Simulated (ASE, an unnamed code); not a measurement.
# Localised basis functions on C(110) slab, H on the bottom face, stepped (108 atoms), part 2 of 2

Aim: test how closely localised support functions follow the reference on C(110) slab, H on the bottom face, stepped (108 atoms), and at what cost. A setting counts as converged where the r.m.s. difference of forces stays under 1 % of the r.m.s. force.

unnamed code; Kohn-Sham DFT, r2SCAN+D3(BJ), PAW (set soft_2), plane waves.

The cell: 84 C and 24 H. Beside vacuum, support functions can miss their usual error bounds without a warning. The main run has no spin polarisation. The Brillouin zone is sampled at Γ only, in a cell whose shortest periodic width is 10 Å.

So far. Step 2 (Plane-wave single point): Between -22 and -18 eV lie 25 more states.

## (2) Plane-wave single point (continued)

Planar average of the electrostatic potential energy along the normal, with the Fermi level as zero, after a running mean with a triangular window 4 Å wide at its base:

```tsv
height (Å)	potential energy (eV)
0.0	4.41
0.5	4.18
1.2	3.89
1.8	3.66
2.3	3.41
2.9	3.09
3.5	2.16
4.1	0.47
4.6	-2.21
5.3	-6.08
5.8	-9.04
6.4	-10.47
6.9	-11.42
7.6	-10.87
8.2	-9.89
8.7	-8.05
9.2	-5.02
9.9	-1.28
10.5	1.82
11.0	3.79
11.7	5.11
12.2	5.34
12.8	5.20
13.3	4.99
14.0	4.70
14.5	4.47
```

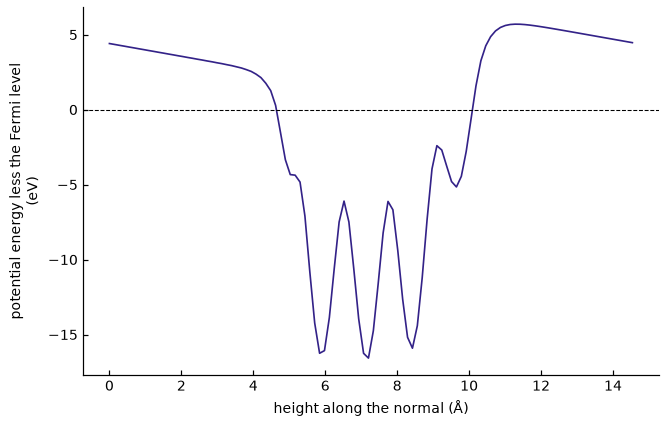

Planar average of the electrostatic potential energy; the dashed line is the Fermi level.

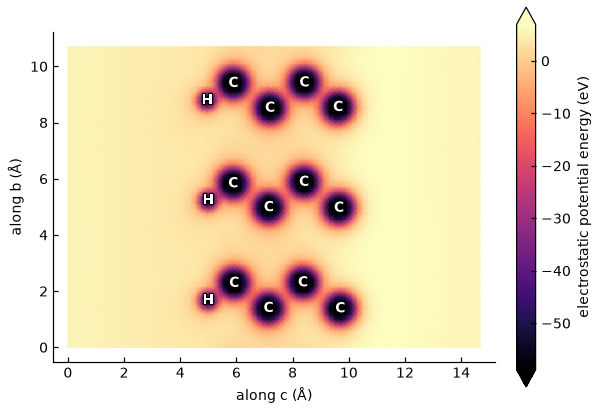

Electrostatic potential energy in the cb plane at fractional x = 0.000, with atoms of C and H within 0.2 Å of it. With pseudopotentials it is smooth inside the atoms' cores, unlike the true potential. The map starts off the cell's origin, so that atoms lie inside it.

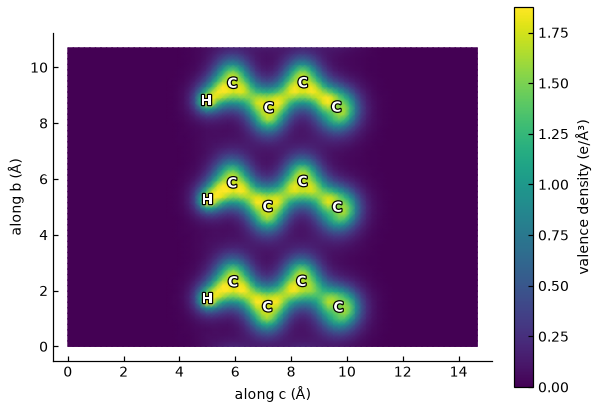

Valence density in the cb plane at fractional x = 0.000, with atoms of C and H within 0.2 Å of it. It is the smooth field of the valence electrons, not physical close to the nuclei. The map starts off the cell's origin, so that atoms lie inside it.

Mean Löwdin charges: C -0.02, H +0.16 e (they miss 0.70 % of the electrons, so they add up to more than the cell's charge). Charges this small depend on the projection, at times even in sign. Within 0.4 eV of the Fermi level the largest share is C p (86 % of the projected weight). The potential slopes across the vacuum by 0.43 eV/Å: the slab bears a dipole, and with periodic images along the normal there is no flat vacuum level to read.

## (3) Distances and neighbours

Bonds and neighbours are counted at the geometry of the runs.

Normalised to the volume that the atoms fill. Pair distribution functions g(r), in bins of 0.2 Å:

```tsv
r (Å)	total	C-C	C-H	H-H
1.00	0.73	0.00	2.11	0.00
1.20	0.27	0.00	0.79	0.00
1.40	0.20	0.34	0.00	0.00
1.60	2.73	4.52	0.00	0.00
1.80	0.16	0.00	0.00	3.15
2.00	0.19	0.00	0.03	3.52
2.20	0.74	0.00	2.16	0.00
2.40	0.83	1.08	0.05	3.30
2.60	2.67	3.48	1.00	4.39
2.80	0.68	0.08	1.83	0.00
3.00	1.94	3.05	0.27	0.00
3.20	0.06	0.00	0.18	0.00
3.40	0.43	0.01	1.24	0.00
3.60	0.75	1.00	0.15	1.90
3.80	0.67	1.07	0.04	0.00
4.00	0.71	0.44	1.07	1.48
4.20	0.41	0.04	1.13	0.00
4.40	1.84	2.18	0.96	3.80
4.60	0.95	1.22	0.60	0.00
4.80	0.04	0.01	0.09	0.00
5.00	0.78	0.69	0.91	0.91
5.20	0.91	1.00	0.77	0.94
5.40	0.54	0.22	1.17	0.00
5.60	0.61	0.90	0.18	0.00
5.80	0.45	0.51	0.31	0.70
6.00	0.15	0.01	0.43	0.00
6.20	0.45	0.32	0.48	1.83
6.40	0.68	0.66	0.71	0.61
```

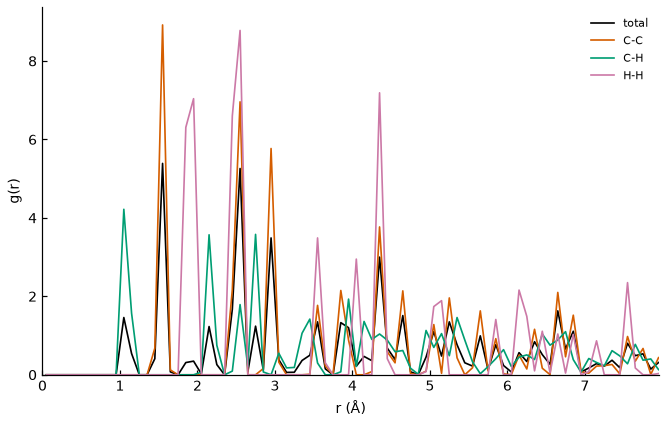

Pair distribution functions.

Bonds by pair of elements; cutoffs follow the first minimum of g(r), held within bounds set by covalent radii, and pairs that aren't listed don't count as bonded:

```tsv
pair A-B	cutoff (Å)	bonds	mean length (Å)	spread (Å)	shortest (Å)	B about A	A about B
C-C	1.85	141	1.54	0.028	1.47	3.36	3.36
C-H	1.34	24	1.09	0.023	1.05	0.286	1
```

How many atoms have how many bonded neighbours:

```tsv
element	mean	1	2	3	4
C	3.64	0	6	18	60
H	1	24	0	0	0
```

Bond angles (no mean is given where the spread exceeds 20°):

```tsv
angle	count	mean (°)	spread (°)
C-C-C	348	110	1.6
C-C-H	72	110	2
```

Bond length by coordination (bonds to H left out):

```tsv
element	coordination	atoms	mean bond length (Å)
C	2	6	1.54
C	3	18	1.54
C	4	60	1.54
```

With the cutoffs above, 71 % of C atoms have 4 and all H atoms have 1 bonded neighbour. The C-C-C angle averages 110° with a spread of 1.6°.

Local excerpt of 15 atoms (numbers count through the whole input) about C7, which has 2 bonded neighbours where the commonest count for C is 4; x, y, z are measured from there.

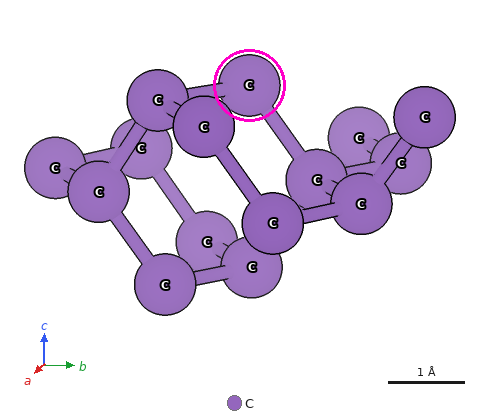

The atoms of the table, within 3.0 Å (arrows a, b, c point along x, y, z); some may hide others; the central atom is ringed.

```tsv
atom	x	y	z	distance (Å)	bonds	Löwdin charge (e)	Fx	Fy	Fz (eV/Å)
C7	0.00	0.00	0.00	0.00	2	-0.02	2.83	-3.63	-1.47
C6	0.00	0.92	-1.24	1.55	4	0.05	-1.58	0.45	1.69
C65	1.27	-0.95	0.04	1.58	3	-0.04	-2.44	5.26	-1.20
C3	-0.04	0.02	-2.50	2.50	4	0.04	1.87	-0.80	-0.56
C62	1.28	-1.76	-1.25	2.51	4	0.05	-0.62	-2.12	1.46
C5	-1.26	1.77	-1.26	2.51	3	0.00	-0.10	-0.61	-0.65
C42	-1.26	-1.78	-1.26	2.52	3	-0.02	0.71	-1.64	-0.63
C14	2.52	-0.02	0.03	2.52	3	0.03	2.35	-4.05	-1.80
C12	1.24	1.83	-1.22	2.53	4	0.05	0.91	-2.59	0.82
C61	1.24	-0.85	-2.48	2.90	4	0.02	0.83	-0.33	-0.88
C41	-1.25	-0.88	-2.49	2.92	4	0.05	-1.63	0.50	0.09
C13	2.51	0.92	-1.25	2.95	4	0.06	0.09	0.66	2.07
C43	-0.01	-2.66	-1.28	2.95	4	0.06	-0.38	0.73	2.50
C50	-2.53	0.89	-1.26	2.97	3	0.00	0.03	4.26	-0.48
C15	1.25	2.70	0.01	2.97	3	0.01	-2.48	4.82	-1.01
```

The column of bonds counts only the pairs C-C within 1.85 Å, C-H within 1.34 Å; other neighbours, such as metal atoms beside each other in a compound, aren't counted, and periodic images can show an atom twice.

## (4) Support functions medium

The cell is solved in localised support functions.

This step: Kohn-Sham DFT, r2SCAN+D3(BJ), PAW (set soft_2), localised support functions (medium) (unnamed code).

Input file input.yaml:

```yaml
crystal:
  lattice:
    - [10.089, 0.0, 0.0]
    - [0.0, 10.701, 0.0]
    - [0.0, 0.0, 14.67336]
  atoms:
    [... the 108 atom lines of step 2 ...]
kpoints:
  mp_grid: { grid: [1, 1, 1] }
hamiltonian:
  xc: r2scan
  dispersion: d3bj
scf:
  occupations: { method: gaussian, width: 0.025 }
  eigensolver: { kind: { support_functions: { accuracy: medium } } }
  mixing: { beta: 0.4 }
  max_iter: 150
output:
  forces: true
  eigenvalues: true
```

Launch:

```
> dft run input.yaml --threads 8 --pin off --max-ram 15872MiB --backend cpu --events-out ev --progress --plain --runs-dir out
```

Numbers of over 12 decimals in the logs are rounded to 6 here.

The log of the run:

```text
Warning: scf.eigensolver.kind.support_functions: disabling space-group detection — the functions' gradient is summed over unrotated k-points, so no spatial operation reduces the k-mesh or symmetrises the density; time reversal is kept, so that k and −k are solved as one point where they differ and the mesh holds both, and exact exchange and, on two spinor components, a DFT+U term hold to it where the run has them: [...]
[...]
settings of this run that can trade accuracy for cost: scf.eigensolver.kind.support_functions [...]
[...]
Crystal: 108 atoms, lattice volume = 1584.171 Å³
Basis set: ecut = 500 eV, 40291 PW (Γ), exchange–correlation on 225×240×360 points (27 copies of the dense FFT grid, shifted against one another)
Bands: 216, of which v1, the nominal top of the filled ones, is band 180 counted from 1 (179 counted from 0)
Symmetry: 1 space group operations
k-points: 1
[...]
SCF iter   1: F=—  HF=-21460.109260 eV  |F-HF|=—  |Δ(HF+E_count)|=         —  Δρ=7.43e-2  dr2=8.75e1  dr2_τ=2.07e1  ethr=1.00e-1
[...]
SCF iter  27: F=—  HF=-21465.523986 eV  |F-HF|=—  |Δ(HF+E_count)|=   3.94e-5  Δρ=3.55e-6  dr2=3.18e-8  dr2_τ=1.50e-7  ethr=1.12e-11  κ⁻¹=2.7e-3(r=7)
SCF iter  28: F=-21465.523993 eV  HF=-21465.524029 eV  |F-HF|=3.67e-5  |Δ(HF+E_count)|=   4.37e-5  Δρ=3.13e-6  dr2=1.84e-8  dr2_τ=1.46e-7  ethr=8.85e-12
SCF 1 converged in 28 iterations: F = -21465.525203 eV  dr2 = 1.84e-8
[...]
SCF converged after 28 iterations
Stability not checked: this state was not tested for a lower state beside it, because the mixer in use, unlike msr1, does not test its closes by its own steps (another_mixer; see scf.mixing.algorithm and scf.lower_state_search)
Free energy (F): -21465.525203 eV
[...]
Internal energy: -21465.497100 eV  (E = F + TS)
E sigma→0 (E₀):  -21465.511151 eV
Entropy (-TS):   -0.028104 eV (-0.260 meV/atom)
Fermi energy:    1.279859 eV
[...]
Σ components = -21465.525203   (vs F -21465.525203, Δ=0.00e0)
--- Forces (eV/Å), atoms counted from 1 ---
  atom   1  C      1.42701121    -3.00825118    -0.22088959
  atom   2  C     -1.07125070     2.80162516     0.84512486
  atom   3  C      1.86867137    -0.79563024    -0.56308790
  atom   4  C     -0.60734509    -0.74020962     0.57975348
[...]
atom 108  H      0.03269900     0.08387121     0.10651658
  max |Σ_I F_I| component: 5.79e-3 eV/Å
--- Band table (eV) ---
[...]
```

Run time: 3.5 min. Hardware: 8 threads of Arm Neoverse V1, shared host; peak memory 5.1 GiB.

The program notes that the band table was not solved further than the SCF left it and it switched symmetry off. Further notices: vacuum switching off with vacuum.

Keys that differ from the reference: support_functions.accuracy = "medium", scf.max_iter = 150 and scf.mixing.beta = 0.4.

Forces differ from the reference by 1.6 meV/Å r.m.s., 0.10 % of their size, well within a tolerance of 1 %; the energy by -2.2 meV/atom. It took 3.5 min and 28 cycles; the reference's time can't be set against it, since the two runs asked for unlike analyses.

## (5) Cost against change

Each row is set against the plane-wave reference (Kohn-Sham DFT, r2SCAN+D3(BJ), PAW (set soft_2), plane waves; r.m.s. force component 1.55 eV/Å). Energies are set beside the reference only for runs with its functional, potentials and electron count. Times are for 8 threads of Arm Neoverse V1, shared host. The reference's time includes the DOS and grids, which some other runs skip.

```tsv
run	Δ force, r.m.s. (meV/Å)	share of r.m.s. force (%)	Δ energy (meV/atom)	cycles	time	host memory (GiB)
reference	-	-	-	22	46 s	3.7
support functions medium	1.56	0.101	-2.20	28	3.5 min	5.1
```

## (6) Summary of results

| Item | Value |
| --- | --- |
| free energy per atom | -198.7527 eV/atom |
| r.m.s. force component | 1.553 eV/Å |
| wall time of the 2 DFT runs | 4.3 min |

Against plane waves at 500 eV, the forces differ by 1.6 meV/Å (0.10 %) with support functions medium. At 108 atoms the run with support functions medium takes roughly 4.6 times the time of plane waves (whose run also made extra analyses, so the like-for-like ratio is larger), in 28 SCF cycles against 22. Differences between support functions and plane waves include what basis error the plane-wave run still has.

3 levels are partly filled by over 2 % (at Γ alone), and the list of levels jumps by 0.51 eV between -0.74 and -0.24 eV: the Fermi level sits among few, sparse states, as at a band edge, among defect levels or in a metal whose levels bunch into shells on a coarse mesh. With the cutoffs above, 71 % of C atoms have 4 and all H atoms have 1 bonded neighbour.

**Limits.** The geometry was built by rule, was displaced at random and isn't relaxed at this level: its force components are 1.6 eV/Å r.m.s. The slab bears a dipole and has periodic images along its normal, so a spurious field crosses the vacuum.

[Logs are printed without paths, hosts, clocks, repeated set-up lines and the standing remarks that a program may print on its own settings, such as how far it seeks lower states.]

[Hosts, paths, dates, database ids (printed as entryN), source tags and the programs' standing remarks are cut or masked in the printed files.]
